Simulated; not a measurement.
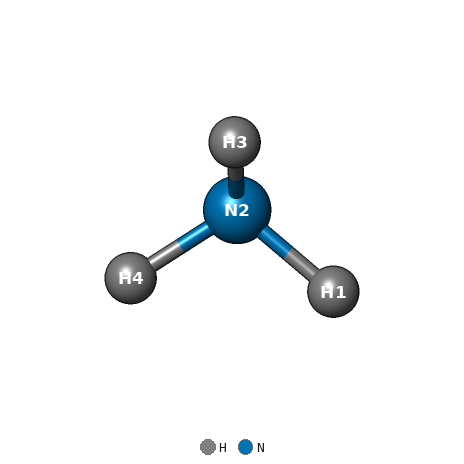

Sticks follow a distance rule. Harmonic vibrations computed with RKS PBE0-D4/def2-TZVP at a stationary point of the same level.

Q: Is this a minimum or a saddle point?

A: A minimum: no imaginary frequency, and the lowest mode lies at 1031 cm⁻¹.

Q: List the wavenumbers.

A: 6 modes: 1031, 1669, 1670, 3502, 3631, 3632 cm⁻¹.

Cost: a run of the PBE0-D4/def2-TZVP vibrational analysis behind this (4 atoms in its input) took 2 s (wall time) on 4 threads of Arm Neoverse V2. The host was shared, and the program was a development build.
